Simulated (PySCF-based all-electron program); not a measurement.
```xyz
6
charge 0, multiplicity 1
Rh    0.0000    0.0000    0.0000
C     1.6470    0.0000    0.0000
O     2.7970    0.0000    0.0000
F     0.0000    0.0000    1.9500
C     0.0000    0.0000   -1.9500
O     0.0000    0.0000   -3.1000
```

Geometry: a fixed input geometry, not necessarily a minimum.

Describe the molecule in this file.

It has 6 atoms: 2 carbon, 1 fluorine, 2 oxygen and 1 rhodium (C2FO2Rh). All atoms lie on one plane. Coordination: 1 Rh T-shaped; 2 C linear.

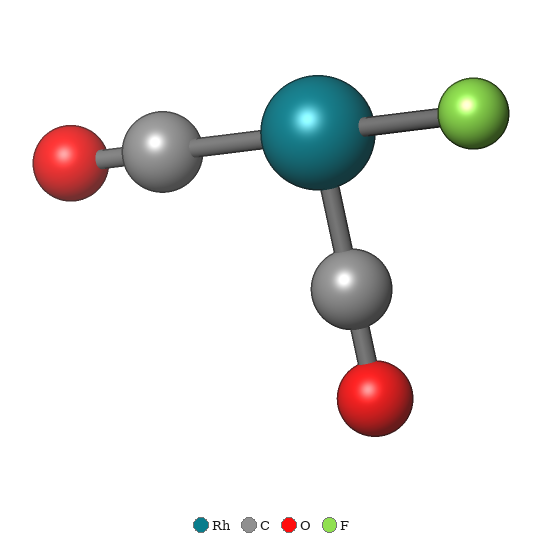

(Drawn from a calculation with PySCF-based all-electron program.)
